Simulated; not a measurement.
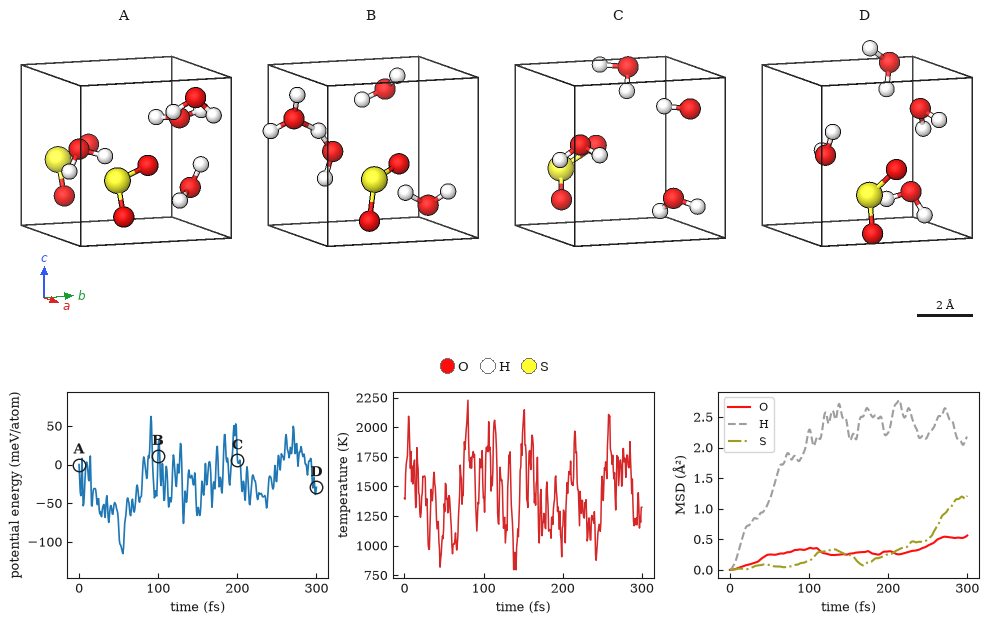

First-principles dynamics of a periodic cell with 4 H2O + 1 SO2 at 1.059 g/cm³, 300 fs long. It starts from the last geometry of an earlier run, with fresh velocities. Frames (A at 0 fs, B at 100 fs, C at 200 fs, D at 300 fs) and the history of the run. Style: ball-and-stick. Shown: the simulation cell, slightly off an axis. Atoms that leave the cell re-enter on the other side.

Method: DFT PBE-D3(BJ), scalar-relativistic, plane waves, PAW. Set-up: plane-wave cutoff 420 eV; k-point mesh 1 × 1 × 1; Fermi-Dirac smearing 0.02 eV; low-accuracy preset; Langevin thermostat (NVT); set temperature 1500 K; time step 0.75 fs; friction 0.05 per fs.

Q: What happens in this trajectory?

A: In the second half of the run the atoms are, in the root-mean-square, this far from where they began (common drift taken out): H 1.55 Å, S 0.70 Å, O 0.60 Å. The heavy atoms stay within a fraction of a molecule's size of their starting places, while the hydrogen atoms travel further, as molecules turn; so short a run doesn't tell a liquid from a solid. Over the second half the temperature averages 1447 K (spread ±274 K). The potential energy in the second half lies on average 9.7 meV per atom below the first frame.

Limits of the set-up: the program's low-accuracy preset was used; the periodic images lie only 6.0 Å apart, so the values are limited by the cell's size.

The run took roughly 5 core-minutes on a shared host.
